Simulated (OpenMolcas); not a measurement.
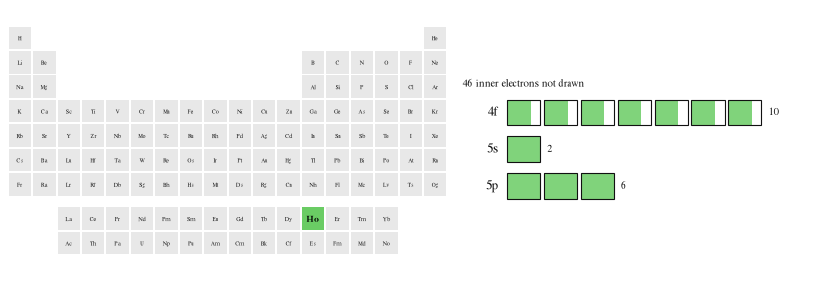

Left, the place of holmium in the periodic table; right, the outer shells of the leading configuration of the lowest level: a box for each of the 2l + 1 orbitals, shaded by the share of the shell that is filled, with the electron count at the right.

## Run report: Ho³⁺ complex, multiconfigurational calculation (part 1 of 2)

- system: Ho³⁺ with 6 ligands (Cl; octahedron, 2.66 Å), neutralised by 6 outer point charges of +0.5 e, whose field is part of the energies.
- method: state-averaged CASSCF, active space 10 electrons in the shell 4f, basis ANO-RCC-VDZP on the metal and ANO-RCC-VDZP on the ligands, DKH2 scalar Hamiltonian, spin-orbit coupling by RASSI with atomic mean-field integrals (OpenMolcas)

**Input**
```
&GATEWAY
Coord
7

Ho 0.0 0.0 0.0
Cl 2.660000 0.000000 0.000000
Cl 0.000000 2.660000 0.000000
Cl -2.660000 0.000000 0.000000
Cl 0.000000 -2.660000 0.000000
Cl 0.000000 0.000000 2.660000
Cl 0.000000 0.000000 -2.660000
Basis=Ho.ANO-RCC-VDZP,Cl.ANO-RCC-VDZP
Group=XYZ
NoMove
AngMom=0.0 0.0 0.0
AMFI
RICD
XField
3 Angstrom 0
5.460000 0.000000 0.000000 0.500000
0.000000 5.460000 0.000000 0.500000
0.000000 0.000000 5.460000 0.500000
&SEWARD
&RASSCF
FileOrb=start.orb
Symmetry=1
Spin=5
nActEl=10 0 0
Inactive=42 39
Ras2=0 7
CIRoot=35 35 1
SDav=35
CIMx=300
Iter=150 100
PrWF=0.3
OrbListing=Nothing
MaxOrb=0
LevShft=1.0
>>> COPY $Project.JobIph JOB001
&RASSCF
FileOrb=start.orb
Symmetry=1
Spin=3
nActEl=10 0 0
Inactive=42 39
Ras2=0 7
CIRoot=162 162 1
SDav=210
CIMx=300
Iter=150 100
PrWF=0.3
OrbListing=Nothing
MaxOrb=0
CIOnly
LevShft=1.0
>>> COPY $Project.JobIph JOB002
&RASSCF
FileOrb=start.orb
Symmetry=1
Spin=1
nActEl=10 0 0
Inactive=42 39
Ras2=0 7
CIRoot=162 162 1
SDav=196
CIMx=300
Iter=150 100
PrWF=0.3
OrbListing=Nothing
MaxOrb=0
CIOnly
LevShft=1.0
>>> COPY $Project.JobIph JOB003
&RASSI
NrOfJobIphs=3 30 106 31
1 2 3 4 5 6 7 8 9 10 11 12 13 14 15 16 17 18 19 20 21 22 23 24 25 26 27
28 29 30
1 2 3 4 5 6 7 8 9 10 11 12 13 14 15 16 17 18 19 20 21 22 23 24 25 26 27
28 29 30 31 32 33 34 35 36 37 38 39 40 41 42 43 44 45 46 47 48 49 50 51
52 53 54 55 56 57 58 59 60 61 62 63 64 65 66 67 68 69 70 71 72 73 74 75
76 77 78 79 80 81 82 83 84 85 86 87 88 89 90 91 92 93 94 95 96 97 98 99
100 101 102 103 104 105 106
1 2 3 4 5 6 7 8 9 10 11 12 13 14 15 16 17 18 19 20 21 22 23 24 25 26 27
28 29 30 31
IphNames
JOB001
JOB002
JOB003
EJob
SpinOrbit
DIPRint=1.0
SOCoupling=1000.0
Subsets=2
Property=9
'ANGMOM' 1 'ANGMOM' 2 'ANGMOM' 3 'MLTPL  1' 1 'MLTPL  1' 2 'MLTPL  1' 3
'AMFI' 1 'AMFI' 2 'AMFI' 3
SOProperty=3
'ANGMOM' 1 'ANGMOM' 2 'ANGMOM' 3
```

The file start.orb holds starting orbitals from an earlier step. A driver script formed the levels outside the program, from RASSI's spin-orbit matrix and the active-space energies, averaged over the components of each term or state.

Run as:
```bash
OMP_NUM_THREADS=1 MOLCAS_MEM=2457 MOLCAS_PROJECT=a pymolcas a.inp > a.log  # once for each step of the input, in one work folder
```

**Output (extracts)**
```
--- SEWARD ---
Basis set label: HO.ANO-RCC...7S6P4D2F1G.

      Electronic valence basis set:
      ------------------
      Associated Effective Charge  67.000000 au
      Associated Actual Charge     67.000000 au
      Nuclear Model: Point charge

      Shell  nPrim  nBasis  Cartesian Spherical Contaminant
         s      25       7        X
         p      22       6        X
         d      15       4                 X
         f      11       2                 X
         g       4       1                 X
                  Relativistic Douglas-Kroll-Hess integrals:
                    - DKH order of Hamiltonian: 2
                    - DKH order of Properties : 0
                  Atomic mean-field integrals
--- RASSCF ---
Wave function specifications:
      -----------------------------

      Number of closed shell electrons         162
      Number of electrons in active shells      10
      Max number of holes in RAS1 space          0
      Max nr of electrons in RAS3 space          0
      Number of inactive orbitals               81
      Number of active orbitals                  7
      Number of secondary orbitals              88
      Spin quantum number                      2.0
      State symmetry                             1
Orbital specifications:
      -----------------------

      Symmetry species                           1   2
                                                ag  au
      Frozen orbitals                            0   0
      Inactive orbitals                         42  39
      Active orbitals                            0   7
      RAS1 orbitals                              0   0
      RAS2 orbitals                              0   7
      RAS3 orbitals                              0   0
      Secondary orbitals                        48  40
      Deleted orbitals                           0   0
      Number of basis functions                 90  86
      Number of CSFs                            35
      Number of root(s) required                35
      Iter CI   SX   CI       RASSCF       Energy    max ROT     max BLB   max BLB  Level Ln srch  Step   QN
          iter iter root      energy       change     param      element    value   shift minimum  type update
 Nr of preliminary CI iterations:   1
      Total energies have been shifted. Add               -15000.00 au
        1   1    9    0  -371.20597600    0.00E+00  -4.28E-02   43  50 2  2.93E-01*  1.57   0.00    SX    NO
        2   1   10    0  -371.55847224   -3.52E-01* -4.07E-02   42  45 1  1.50E-01*  1.10   0.00    SX    NO
        3   1    9    0  -371.67771651   -1.19E-01*  2.68E-02   42  45 1  1.02E-01*  1.18   0.00    SX    NO
        4   1    9    0  -371.71040323   -3.27E-02*  1.75E-02   42  45 1  6.23E-02*  1.05   0.00    SX    NO
        5   1    9    0  -371.72239278   -1.20E-02*  2.22E-02   42  45 1  4.19E-02*  1.08   1.30    QN   YES
        6   1    9    0  -371.72921951   -6.83E-03* -8.43E-03   42  45 1  1.12E-02*  1.05   1.31    QN   YES
        7   1    8    0  -371.73021493   -9.95E-04*  2.07E-03   17  54 2 -4.86E-03*  1.03   1.31    QN   YES
        8   1    8    0  -371.73041517   -2.00E-04*  1.13E-03   17  54 2 -2.35E-03*  1.03   1.37    QN   YES
        9   1    7    0  -371.73045475   -3.96E-05* -5.05E-04   20  57 1 -8.66E-04*  1.04   1.29    QN   YES
       10   1    7    0  -371.73046228   -7.52E-06*  3.03E-04   17  57 2 -4.32E-04*  1.04   1.49    QN   YES
       11   1    7    0  -371.73046467   -2.40E-06* -1.22E-04   20  63 1 -1.77E-04*  1.04   1.34    QN   YES
       12   1    6    0  -371.73046522   -5.49E-07*  5.00E-05   33  78 2  1.37E-04*  1.04   1.43    QN   YES
       13   1    5    0  -371.73046537   -1.47E-07* -1.85E-05   15  60 2  5.33E-05   1.04   1.30    QN   YES
       14   1    5    0  -371.73046539   -2.39E-08* -7.74E-06   10  54 2 -1.78E-05   1.04   1.28    QN   YES
       15   1    5    0  -371.73046540   -3.63E-09   4.44E-06   33  78 2 -8.58E-06   1.04   2.50    QN   YES
      Convergence after 15 iterations
       16   1    5    0  -371.73046540   -9.59E-10   4.44E-06   15  60 2 -4.87E-06   1.04   2.50    QN   YES
      Natural orbitals and occupation numbers for root  1
      sym 2:   1.840214   1.840214   1.000000   1.159786   1.159786   1.840214   1.159786
      Natural orbitals and occupation numbers for root  2
      sym 2:   1.023686   1.710594   1.276268   1.412118   1.584636   1.532806   1.459892
      Natural orbitals and occupation numbers for root  3
      sym 2:   1.583735   1.639064   1.097622   1.362866   1.072789   1.901051   1.342873
::    RASSCF root number  1 Total energy: -15371.81169391
::    RASSCF root number  2 Total energy: -15371.81143014
::    RASSCF root number  3 Total energy: -15371.81143014
::    RASSCF root number  4 Total energy: -15371.81143014
::    RASSCF root number  5 Total energy: -15371.81121224
::    RASSCF root number  6 Total energy: -15371.81121224
::    RASSCF root number  7 Total energy: -15371.81080386
::    RASSCF root number  8 Total energy: -15371.81080386
::    RASSCF root number  9 Total energy: -15371.81080386
::    RASSCF root number 10 Total energy: -15371.81074745
::    RASSCF root number 11 Total energy: -15371.81064772
::    RASSCF root number 12 Total energy: -15371.81064772
::    RASSCF root number 13 Total energy: -15371.81064772
::    RASSCF root number 14 Total energy: -15371.73073789
::    RASSCF root number 15 Total energy: -15371.73073789
::    RASSCF root number 16 Total energy: -15371.73073789
::    RASSCF root number 17 Total energy: -15371.73047267
::    RASSCF root number 18 Total energy: -15371.73030106
::    RASSCF root number 19 Total energy: -15371.73030106
::    RASSCF root number 20 Total energy: -15371.73030106
::    RASSCF root number 21 Total energy: -15371.73016725
::    RASSCF root number 22 Total energy: -15371.68509608
::    RASSCF root number 23 Total energy: -15371.68509608
::    RASSCF root number 24 Total energy: -15371.68509608
::    RASSCF root number 25 Total energy: -15371.68453122
::    RASSCF root number 26 Total energy: -15371.68453122
::    RASSCF root number 27 Total energy: -15371.68402854
::    RASSCF root number 28 Total energy: -15371.68402854
::    RASSCF root number 29 Total energy: -15371.68402854
::    RASSCF root number 30 Total energy: -15371.68333096
--- RASSCF ---
Wave function specifications:
      -----------------------------

      Number of closed shell electrons         162
      Number of electrons in active shells      10
      Max number of holes in RAS1 space          0
      Max nr of electrons in RAS3 space          0
      Number of inactive orbitals               81
      Number of active orbitals                  7
      Number of secondary orbitals              88
      Spin quantum number                      1.0
      State symmetry                             1
Orbital specifications:
      -----------------------

      Symmetry species                           1   2
                                                ag  au
      Frozen orbitals                            0   0
      Inactive orbitals                         42  39
      Active orbitals                            0   7
      RAS1 orbitals                              0   0
      RAS2 orbitals                              0   7
      RAS3 orbitals                              0   0
      Secondary orbitals                        48  40
      Deleted orbitals                           0   0
      Number of basis functions                 90  86
      Number of CSFs                           210
      Number of root(s) required               162
      Iter CI   SX   CI       RASSCF       Energy    max ROT     max BLB   max BLB  Level Ln srch  Step   QN
          iter iter root      energy       change     param      element    value   shift minimum  type update
 Nr of preliminary CI iterations:   1
        1   1    0    0-15371.62100941    0.00E+00   0.00E+00   45  52 2 -9.98E-03*  0.00   0.00    SX    NO
      Natural orbitals and occupation numbers for root  1
      sym 2:   1.412278   1.424355   1.445929   1.418023   1.441648   1.436415   1.421352
      Natural orbitals and occupation numbers for root  2
      sym 2:   1.421350   1.445932   1.424355   1.418020   1.441650   1.436418   1.412275
      Natural orbitals and occupation numbers for root  3
      sym 2:   1.446062   1.424328   1.408405   1.420194   1.408400   1.446552   1.446060
::    RASSCF root number  1 Total energy: -15371.71517239
::    RASSCF root number  2 Total energy: -15371.71517239
::    RASSCF root number  3 Total energy: -15371.71517239
::    RASSCF root number  4 Total energy: -15371.71517070
::    RASSCF root number  5 Total energy: -15371.71517070
::    RASSCF root number  6 Total energy: -15371.71517070
::    RASSCF root number  7 Total energy: -15371.71506019
::    RASSCF root number  8 Total energy: -15371.71505726
::    RASSCF root number  9 Total energy: -15371.71505726
::    RASSCF root number 10 Total energy: -15371.71505726
::    RASSCF root number 11 Total energy: -15371.71505524
::    RASSCF root number 12 Total energy: -15371.71505524
::    RASSCF root number 13 Total energy: -15371.71503321
::    RASSCF root number 14 Total energy: -15371.71503321
::    RASSCF root number 15 Total energy: -15371.71503321
::    RASSCF root number 16 Total energy: -15371.68857873
::    RASSCF root number 17 Total energy: -15371.68857873
::    RASSCF root number 18 Total energy: -15371.68857873
::    RASSCF root number 19 Total energy: -15371.68855602
::    RASSCF root number 20 Total energy: -15371.68855602
::    RASSCF root number 21 Total energy: -15371.68855602
::    RASSCF root number 22 Total energy: -15371.68814475
::    RASSCF root number 23 Total energy: -15371.68814475
::    RASSCF root number 24 Total energy: -15371.68808167
::    RASSCF root number 25 Total energy: -15371.68808167
::    RASSCF root number 26 Total energy: -15371.68808167
::    RASSCF root number 27 Total energy: -15371.67834502
::    RASSCF root number 28 Total energy: -15371.67834502
::    RASSCF root number 29 Total energy: -15371.67824790
::    RASSCF root number 30 Total energy: -15371.67824790
--- RASSCF ---
Wave function specifications:
      -----------------------------

      Number of closed shell electrons         162
      Number of electrons in active shells      10
      Max number of holes in RAS1 space          0
      Max nr of electrons in RAS3 space          0
      Number of inactive orbitals               81
      Number of active orbitals                  7
      Number of secondary orbitals              88
      Spin quantum number                      0.0
      State symmetry                             1
Orbital specifications:
      -----------------------

      Symmetry species                           1   2
                                                ag  au
      Frozen orbitals                            0   0
      Inactive orbitals                         42  39
      Active orbitals                            0   7
      RAS1 orbitals                              0   0
      RAS2 orbitals                              0   7
      RAS3 orbitals                              0   0
      Secondary orbitals                        48  40
      Deleted orbitals                           0   0
      Number of basis functions                 90  86
      Number of CSFs                           196
      Number of root(s) required               162
      Iter CI   SX   CI       RASSCF       Energy    max ROT     max BLB   max BLB  Level Ln srch  Step   QN
          iter iter root      energy       change     param      element    value   shift minimum  type update
 Nr of preliminary CI iterations:   1
        1   1    0    0-15371.53981466    0.00E+00   0.00E+00   45  52 2 -1.72E-02*  0.00   0.00    SX    NO
      Natural orbitals and occupation numbers for root  1
      sym 2:   1.750591   1.310176   1.119999   1.277487   1.610166   1.654966   1.276616
      Natural orbitals and occupation numbers for root  2
      sym 2:   1.610166   1.750592   1.119998   1.277489   1.276614   1.654965   1.310176
      Natural orbitals and occupation numbers for root  3
      sym 2:   1.658008   1.312355   1.121484   1.658000   1.272960   1.704233   1.272960
::    RASSCF root number  1 Total energy: -15371.65673224
::    RASSCF root number  2 Total energy: -15371.65673224
::    RASSCF root number  3 Total energy: -15371.65673224
::    RASSCF root number  4 Total energy: -15371.65661280
::    RASSCF root number  5 Total energy: -15371.65661280
::    RASSCF root number  6 Total energy: -15371.65649645
::    RASSCF root number  7 Total energy: -15371.65649645
::    RASSCF root number  8 Total energy: -15371.65649645
::    RASSCF root number  9 Total energy: -15371.65647195
::    RASSCF root number 10 Total energy: -15371.65647195
::    RASSCF root number 11 Total energy: -15371.65647195
::    RASSCF root number 12 Total energy: -15371.65635489
::    RASSCF root number 13 Total energy: -15371.65614114
::    RASSCF root number 14 Total energy: -15371.65614114
::    RASSCF root number 15 Total energy: -15371.65614114
::    RASSCF root number 16 Total energy: -15371.65611853
::    RASSCF root number 17 Total energy: -15371.65611853
::    RASSCF root number 18 Total energy: -15371.63922840
::    RASSCF root number 19 Total energy: -15371.63922840
::    RASSCF root number 20 Total energy: -15371.63922840
::    RASSCF root number 21 Total energy: -15371.63851294
::    RASSCF root number 22 Total energy: -15371.63851294
::    RASSCF root number 23 Total energy: -15371.62630780
::    RASSCF root number 24 Total energy: -15371.62580562
::    RASSCF root number 25 Total energy: -15371.62580562
::    RASSCF root number 26 Total energy: -15371.62580562
::    RASSCF root number 27 Total energy: -15371.62541627
::    RASSCF root number 28 Total energy: -15371.62541627
::    RASSCF root number 29 Total energy: -15371.62481341
::    RASSCF root number 30 Total energy: -15371.62481341
```

(Continued in part 2.) Outcome of the run: converged.

The OpenMolcas run behind this (7 atoms in its input) took 2 min of wall time on one thread of Arm Neoverse V1. The host was shared, so the time is rough.
